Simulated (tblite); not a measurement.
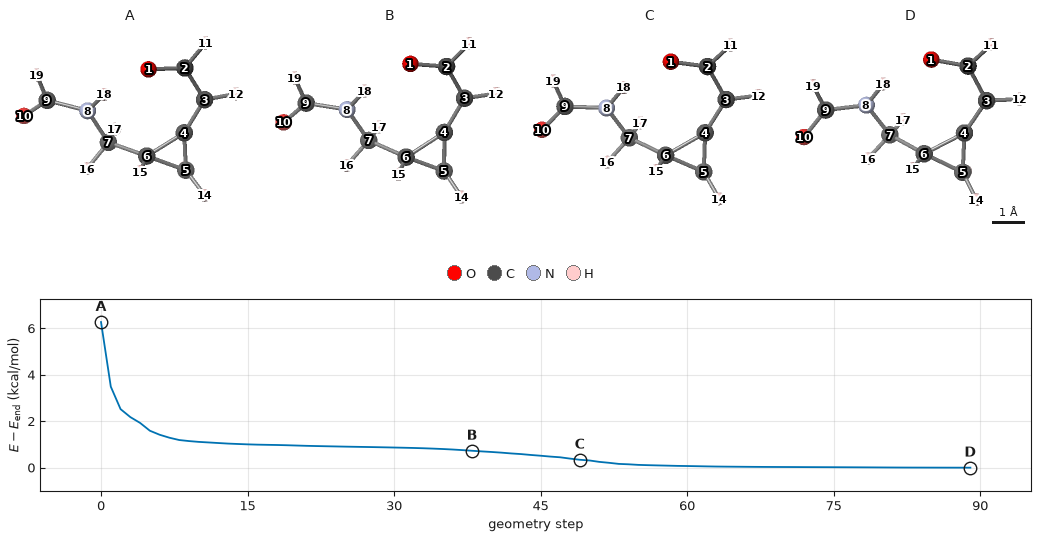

Frames of a relaxation of C₇H₉NO₂, marked on the history of the run. A ball-and-stick model, seen at a tilt.

All numbers below come from GFN2-xTB geometry optimisation, gas phase in tblite 0.8.0. 

> What happens along the run?

Over 89 geometry steps the energy falls by 6.27 kcal/mol. The largest move after the best rigid fit is that of an O atom, 0.90 Å. Largest moves by element: O 0.90 Å, H 0.53 Å, C 0.39 Å, N 0.29 Å. Near-neighbour distances that change, for instance: C–C 1.410 → 1.461 Å, C–C 1.562 → 1.518 Å, C–C 1.486 → 1.517 Å, C–N 1.365 → 1.342 Å. Bond angles that change, for instance: C–C–C 66.9° → 62.6°, C–C–H 112.5° → 109.8°, H–C–H 116.1° → 113.5°. Groups turn about C–N by about 35°. Cost: 0.64 s on 1 thread of Arm Neoverse V1 (shared host). From step 0 to 38: an O atom moves most (0.25 Å), energy −5.54 kcal/mol. From step 38 to 49: an O atom moves most (0.33 Å), energy −0.39 kcal/mol. From step 49 to 89: an O atom moves most (0.33 Å), energy −0.34 kcal/mol.

```tsv
step	E − E(0), kcal/mol
0	0.00
1	-2.78
2	-3.75
3	-4.09
4	-4.34
5	-4.68
6	-4.85
7	-4.98
8	-5.08
9	-5.13
10	-5.16
14	-5.25
18	-5.30
22	-5.34
27	-5.38
31	-5.41
35	-5.47
39	-5.57
43	-5.69
47	-5.82
52	-6.06
56	-6.16
60	-6.20
64	-6.23
68	-6.24
72	-6.25
77	-6.26
81	-6.26
85	-6.27
89	-6.27
```
